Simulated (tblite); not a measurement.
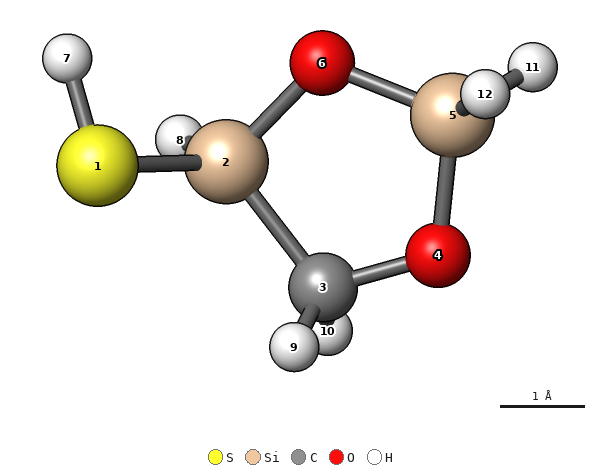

Figure 1. The structure as given in the input (ball-and-stick view, seen at a tilt; atoms are numbered from 1 in the order of the input). Bond lengths as drawn: C–H 1.09 to 1.10 Å, C–O 1.46 Å, C–Si 1.89 Å, H–S 1.33 Å, H–Si 1.48 to 1.49 Å, O–Si 1.70 Å and S–Si 2.15 Å.

Geometry relaxation of CH$_{6}$O$_{2}$SSi$_{2}$

System: CH$_{6}$O$_{2}$SSi$_{2}$, SMILES S[Si@@H]1CO[SiH2]O1.
Method: GFN2-xTB geometry optimisation, gas phase (tblite 0.8.0).

**Input**
```
{"job": {"xc": "GFN2-xTB", "basis": "xTB", "kind": "relax"}, "charge": 0, "multiplicity": 1}
S      2.448500     0.100000     1.291600
Si     1.067800     0.064800    -0.351100
C     -0.305800     1.353600    -0.146100
O     -1.623900     0.740800    -0.001700
Si    -1.566700    -0.958500     0.041000
O      0.079400    -1.310200    -0.182300
H      3.006300    -1.082600     1.038700
H      1.757500     0.079600    -1.655700
H     -0.135100     1.986300     0.728600
H     -0.359600     1.996200    -1.032600
H     -2.341600    -1.505600    -1.105000
H     -2.025600    -1.465100     1.348600
```

The first line tells a small driver script what to run in tblite; the rest is the geometry in Å.

Run on 1 CPU thread, shared host.

Command:
```bash
OMP_NUM_THREADS=1 python <driver script> task.json out
```

**Output**
```
step      E/eV     max force
  0    -549.56090    2.393
  1    -549.73031    1.463
  2    -549.81838    0.719
  3    -549.83635    0.387
  4    -549.85020    0.217
  5    -549.85434    0.205
  6    -549.86365    0.305
  7    -549.86865    0.303
  8    -549.87380    0.187
  9    -549.87763    0.145
 10    -549.88067    0.146
 11    -549.88242    0.136
 12    -549.88364    0.119
 13    -549.88461    0.088
 14    -549.88525    0.056
 15    -549.88563    0.053
 16    -549.88594    0.044
 17    -549.88632    0.052
 18    -549.88674    0.051
 19    -549.88708    0.060
 20    -549.88737    0.062
 21    -549.88772    0.055
 22    -549.88819    0.063
 23    -549.88869    0.066
 24    -549.88904    0.051
 25    -549.88928    0.044
 26    -549.88958    0.047
 27    -549.89006    0.075
 28    -549.89066    0.090
 29    -549.89122    0.077
 30    -549.89172    0.059
 31    -549.89223    0.079
 32    -549.89279    0.072
 33    -549.89326    0.046
 34    -549.89351    0.036
 35    -549.89351    0.036
 36    -549.89360    0.027
 37    -549.89390    0.041
 38    -549.89398    0.035
 39    -549.89409    0.022
 40    -549.89415    0.022
 41    -549.89423    0.029
 42    -549.89430    0.022
 43    -549.89434    0.015
 44    -549.89437    0.016
 45    -549.89441    0.025
 46    -549.89447    0.035
 47    -549.89454    0.033
 48    -549.89460    0.020
 49    -549.89465    0.021
 50    -549.89470    0.023
 51    -549.89475    0.027
 52    -549.89482    0.026
 53    -549.89489    0.021
 54    -549.89497    0.025
 55    -549.89504    0.026
 56    -549.89514    0.030
 57    -549.89526    0.033
 58    -549.89539    0.038
 59    -549.89552    0.036
 60    -549.89562    0.028
 61    -549.89573    0.032
 62    -549.89583    0.031
 63    -549.89592    0.025
 64    -549.89599    0.021
 65    -549.89604    0.018
 66    -549.89609    0.021
 67    -549.89616    0.023
 68    -549.89623    0.041
 69    -549.89631    0.039
 70    -549.89639    0.031
 71    -549.89647    0.026
 72    -549.89652    0.023
 73    -549.89660    0.024
 74    -549.89669    0.027
 75    -549.89680    0.028
 76    -549.89695    0.034
 77    -549.89712    0.041
 78    -549.89723    0.047
 79    -549.89665    0.152
 80    -549.89736    0.035
 81    -549.89741    0.033
 82    -549.89776    0.033
 83    -549.89782    0.021
 84    -549.89791    0.018
 85    -549.89795    0.017
 86    -549.89803    0.025
 87    -549.89806    0.017
 88    -549.89807    0.015
 89    -549.89809    0.017
 90    -549.89811    0.017
 91    -549.89813    0.021
 92    -549.89816    0.017
 93    -549.89818    0.008
 94    -549.89819    0.010
 95    -549.89819    0.009
 96    -549.89819    0.004
 97    -549.89820    0.004
```

**Trajectory as extended XYZ (Å, eV, eV/Å), 12 frames, from step=0 to step=97**
```
12
Properties=species:S:1:pos:R:3:forces:R:3 step=0 energy=-549.56090
S     2.4485    0.1000    1.2916    0.0150  -0.0770  -0.1820
Si    1.0678    0.0648   -0.3511   -0.7920  -1.6500   0.0910
C    -0.3058    1.3536   -0.1461   -1.0760   0.1850  -0.0180
O    -1.6239    0.7408   -0.0017    1.8080  -1.5630  -0.1210
Si   -1.5667   -0.9585    0.0410    0.0080   0.7800  -0.2520
O     0.0794   -1.3102   -0.1823   -0.2580   1.7110  -0.1110
H     3.0063   -1.0826    1.0387   -0.1170   0.1430   0.0190
H     1.7575    0.0796   -1.6557   -0.2670  -0.1060   0.3820
H    -0.1351    1.9863    0.7286   -0.1400   0.0560  -0.0410
H    -0.3596    1.9962   -1.0326   -0.0490   0.0390   0.1860
H    -2.3416   -1.5056   -1.1050    0.5100   0.2750   0.3930
H    -2.0256   -1.4651    1.3486    0.3580   0.2080  -0.3460
12
Properties=species:S:1:pos:R:3:forces:R:3 step=8 energy=-549.87380
S     2.4398    0.1024    1.2657    0.0540   0.0040   0.0910
Si    1.0251    0.0046   -0.3221    0.0460   0.0800  -0.0510
C    -0.3015    1.3650   -0.1445   -0.1800  -0.0030   0.0500
O    -1.5414    0.6923   -0.0121   -0.1300  -0.0570   0.0000
Si   -1.5706   -0.9275    0.0283   -0.0110  -0.1080  -0.0150
O     0.0419   -1.2725   -0.2058   -0.0870   0.0120   0.0580
H     2.9901   -1.0788    1.0364   -0.0240  -0.0070  -0.0060
H     1.6921    0.0192   -1.6078   -0.0080  -0.1020  -0.1090
H    -0.1780    2.0000    0.7346    0.0620   0.0490   0.0300
H    -0.3851    2.0145   -1.0182    0.1080   0.0230   0.0000
H    -2.2686   -1.4807   -1.1199    0.0750   0.0540   0.0130
H    -1.9428   -1.4392    1.3394    0.0950   0.0530  -0.0620
12
Properties=species:S:1:pos:R:3:forces:R:3 step=17 energy=-549.88632
S     2.4403    0.1058    1.2690    0.0260   0.0230   0.0030
Si    1.0240    0.0192   -0.3234   -0.0120   0.0030   0.0040
C    -0.3186    1.3683   -0.1333    0.0280   0.0070  -0.0090
O    -1.5571    0.6938   -0.0193   -0.0150  -0.0180  -0.0190
Si   -1.5660   -0.9284    0.0219    0.0000  -0.0430   0.0170
O     0.0453   -1.2608   -0.1907   -0.0260  -0.0260   0.0210
H     2.9730   -1.0825    1.0355   -0.0210  -0.0080   0.0040
H     1.6629   -0.0391   -1.6250    0.0050  -0.0040  -0.0320
H    -0.1906    2.0023    0.7475    0.0030   0.0000   0.0200
H    -0.3735    2.0214   -1.0065   -0.0050   0.0440  -0.0040
H    -2.2389   -1.4692   -1.1454    0.0260   0.0170   0.0420
H    -1.8996   -1.4314    1.3438   -0.0090   0.0040  -0.0490
12
Properties=species:S:1:pos:R:3:forces:R:3 step=26 energy=-549.88958
S     2.4598    0.1281    1.2433    0.0330   0.0210  -0.0130
Si    1.0268    0.0241   -0.3324   -0.0220   0.0170   0.0110
C    -0.3173    1.3732   -0.1356    0.0370   0.0010   0.0090
O    -1.5543    0.6914   -0.0480   -0.0130  -0.0100   0.0090
Si   -1.5544   -0.9300    0.0256   -0.0340  -0.0330  -0.0020
O     0.0601   -1.2607   -0.1554   -0.0420   0.0080   0.0040
H     2.9355   -1.0904    1.0486   -0.0030  -0.0130   0.0200
H     1.6417   -0.0667   -1.6440    0.0080   0.0180  -0.0260
H    -0.1949    1.9830    0.7637    0.0020  -0.0130   0.0360
H    -0.3710    2.0577   -0.9848    0.0050  -0.0160  -0.0250
H    -2.2201   -1.4684   -1.1444    0.0170  -0.0150   0.0020
H    -1.9106   -1.4419    1.3375    0.0120   0.0360  -0.0250
12
Properties=species:S:1:pos:R:3:forces:R:3 step=35 energy=-549.89351
S     2.5216    0.1669    1.1737   -0.0090  -0.0320  -0.0150
Si    1.0269    0.0249   -0.3420    0.0040   0.0070  -0.0110
C    -0.3147    1.3701   -0.1269   -0.0110   0.0180   0.0050
O    -1.5573    0.6920   -0.0754    0.0120  -0.0170  -0.0010
Si   -1.5564   -0.9281    0.0179    0.0210  -0.0210   0.0020
O     0.0639   -1.2553   -0.1161    0.0210  -0.0010  -0.0120
H     2.8798   -1.1043    1.0977    0.0060   0.0020   0.0220
H     1.6079   -0.0728   -1.6714   -0.0220   0.0050   0.0000
H    -0.1982    1.9437    0.7969   -0.0080   0.0190   0.0100
H    -0.3576    2.0812   -0.9537    0.0060   0.0060  -0.0120
H    -2.1868   -1.4969   -1.1563    0.0000   0.0030  -0.0100
H    -1.9278   -1.4221    1.3295   -0.0190   0.0100   0.0220
12
Properties=species:S:1:pos:R:3:forces:R:3 step=44 energy=-549.89437
S     2.5230    0.1597    1.1727    0.0010   0.0040  -0.0090
Si    1.0288    0.0274   -0.3442   -0.0070   0.0090   0.0040
C    -0.3154    1.3716   -0.1257    0.0020   0.0060  -0.0010
O    -1.5544    0.6877   -0.0742   -0.0010   0.0030   0.0010
Si   -1.5501   -0.9324    0.0191   -0.0030  -0.0020  -0.0010
O     0.0699   -1.2567   -0.1203    0.0010   0.0030   0.0060
H     2.8810   -1.1116    1.1082   -0.0080  -0.0130   0.0050
H     1.5976   -0.0668   -1.6790   -0.0030   0.0100   0.0030
H    -0.2052    1.9508    0.7959    0.0090  -0.0040   0.0070
H    -0.3594    2.0807   -0.9547    0.0010  -0.0040  -0.0120
H    -2.1825   -1.4960   -1.1565    0.0020  -0.0100  -0.0060
H    -1.9323   -1.4152    1.3326    0.0060  -0.0020   0.0040
12
Properties=species:S:1:pos:R:3:forces:R:3 step=52 energy=-549.89482
S     2.5321    0.1533    1.1649   -0.0010  -0.0010  -0.0110
Si    1.0281    0.0320   -0.3439    0.0220  -0.0130   0.0000
C    -0.3169    1.3731   -0.1263    0.0070   0.0040   0.0000
O    -1.5546    0.6871   -0.0717   -0.0100   0.0140  -0.0010
Si   -1.5481   -0.9330    0.0189    0.0100   0.0060   0.0030
O     0.0727   -1.2536   -0.1161    0.0170  -0.0050  -0.0020
H     2.8655   -1.1264    1.1217   -0.0200   0.0030  -0.0020
H     1.5866   -0.0494   -1.6838    0.0060  -0.0040   0.0000
H    -0.2040    1.9549    0.7930   -0.0100   0.0060   0.0080
H    -0.3611    2.0776   -0.9591   -0.0060   0.0080  -0.0040
H    -2.1722   -1.5040   -1.1573   -0.0050  -0.0020  -0.0060
H    -1.9269   -1.4122    1.3339   -0.0090  -0.0130   0.0150
12
Properties=species:S:1:pos:R:3:forces:R:3 step=61 energy=-549.89573
S     2.5582    0.1437    1.1386   -0.0060  -0.0070  -0.0070
Si    1.0332    0.0438   -0.3495    0.0190   0.0070   0.0010
C    -0.3178    1.3798   -0.1276   -0.0080  -0.0090   0.0000
O    -1.5504    0.6844   -0.0679   -0.0290   0.0130   0.0030
Si   -1.5354   -0.9353    0.0258    0.0110   0.0010  -0.0080
O     0.0875   -1.2467   -0.1070    0.0200   0.0090  -0.0040
H     2.7985   -1.1573    1.1468   -0.0030   0.0050   0.0120
H     1.5796   -0.0257   -1.6956   -0.0050  -0.0150   0.0010
H    -0.2125    1.9674    0.7892    0.0130  -0.0040  -0.0050
H    -0.3690    2.0793   -0.9649   -0.0050   0.0020   0.0100
H    -2.1506   -1.5139   -1.1511   -0.0150  -0.0020  -0.0170
H    -1.9201   -1.4202    1.3372    0.0070   0.0000   0.0130
12
Properties=species:S:1:pos:R:3:forces:R:3 step=70 energy=-549.89639
S     2.5748    0.1385    1.1214   -0.0190  -0.0170  -0.0180
Si    1.0381    0.0546   -0.3571    0.0040  -0.0040  -0.0030
C    -0.3217    1.3834   -0.1287    0.0160  -0.0070   0.0000
O    -1.5507    0.6821   -0.0625    0.0020   0.0120  -0.0020
Si   -1.5253   -0.9383    0.0255    0.0030   0.0100   0.0030
O     0.0989   -1.2396   -0.1061    0.0030   0.0010  -0.0110
H     2.7516   -1.1724    1.1755   -0.0040   0.0250   0.0130
H     1.5751   -0.0266   -1.7068   -0.0060   0.0060   0.0060
H    -0.2109    1.9699    0.7885   -0.0030  -0.0070  -0.0010
H    -0.3826    2.0858   -0.9631    0.0040  -0.0080   0.0060
H    -2.1435   -1.5149   -1.1518    0.0000   0.0000   0.0000
H    -1.9026   -1.4233    1.3391    0.0000  -0.0090   0.0070
12
Properties=species:S:1:pos:R:3:forces:R:3 step=79 energy=-549.89665
S     2.6070    0.1232    1.0593   -0.0050  -0.1330   0.0200
Si    1.0447    0.0681   -0.3932    0.0080   0.0120   0.0090
C    -0.3207    1.3882   -0.1283    0.0390  -0.0100  -0.0090
O    -1.5452    0.6795   -0.0473    0.0330   0.0060   0.0090
Si   -1.5023   -0.9408    0.0335    0.0000  -0.0010  -0.0110
O     0.1193   -1.2319   -0.1263    0.0180  -0.0040   0.0040
H     2.6058   -1.1865    1.2899   -0.0030   0.1500  -0.0240
H     1.5545   -0.0040   -1.7536   -0.0080   0.0150   0.0100
H    -0.1978    1.9677    0.7925   -0.0030  -0.0110  -0.0220
H    -0.3969    2.0963   -0.9572   -0.0140  -0.0070   0.0210
H    -2.1199   -1.5142   -1.1431   -0.0490  -0.0200  -0.0230
H    -1.8472   -1.4461    1.3479   -0.0150   0.0020   0.0150
12
Properties=species:S:1:pos:R:3:forces:R:3 step=88 energy=-549.89807
S     2.6022    0.1334    1.0593    0.0060  -0.0140   0.0000
Si    1.0470    0.0624   -0.3990    0.0040   0.0000   0.0010
C    -0.3129    1.3829   -0.1275    0.0010   0.0010  -0.0030
O    -1.5384    0.6768   -0.0445    0.0020  -0.0010   0.0030
Si   -1.5024   -0.9438    0.0291   -0.0050  -0.0020   0.0010
O     0.1195   -1.2382   -0.1377   -0.0040   0.0040  -0.0020
H     2.6008   -1.1669    1.3049    0.0010   0.0100   0.0000
H     1.5547   -0.0011   -1.7598    0.0050   0.0020   0.0020
H    -0.1850    1.9576    0.7949   -0.0040   0.0000  -0.0020
H    -0.3937    2.0954   -0.9512   -0.0030   0.0040  -0.0010
H    -2.1440   -1.5112   -1.1397   -0.0030  -0.0030  -0.0040
H    -1.8466   -1.4479    1.3451   -0.0010  -0.0010   0.0050
12
Properties=species:S:1:pos:R:3:forces:R:3 step=97 energy=-549.89820
S     2.6161    0.1225    1.0405    0.0010   0.0030  -0.0030
Si    1.0503    0.0664   -0.4078    0.0000  -0.0010   0.0000
C    -0.3121    1.3838   -0.1282    0.0000  -0.0010   0.0020
O    -1.5357    0.6748   -0.0391   -0.0010   0.0000   0.0010
Si   -1.4968   -0.9459    0.0304   -0.0010   0.0000  -0.0010
O     0.1249   -1.2356   -0.1449    0.0000  -0.0010  -0.0010
H     2.5591   -1.1654    1.3373    0.0000  -0.0020   0.0000
H     1.5532    0.0104   -1.7705    0.0020   0.0000   0.0010
H    -0.1812    1.9574    0.7945   -0.0020   0.0030   0.0010
H    -0.3996    2.0981   -0.9498    0.0010  -0.0030   0.0000
H    -2.1430   -1.5137   -1.1358   -0.0010   0.0000  -0.0020
H    -1.8340   -1.4535    1.3473    0.0020   0.0020   0.0000
```

**Summary**

```json
{"quantity": "outcome", "value": "converged"}
{"quantity": "total energy", "value": "−549.8982 eV"}
{"quantity": "wall time", "value": "2 s"}
{"quantity": "peak memory", "value": "0.18 GiB"}
```

Hardware used: one thread of Intel Xeon at 2.5 GHz. The machine was shared with other jobs.
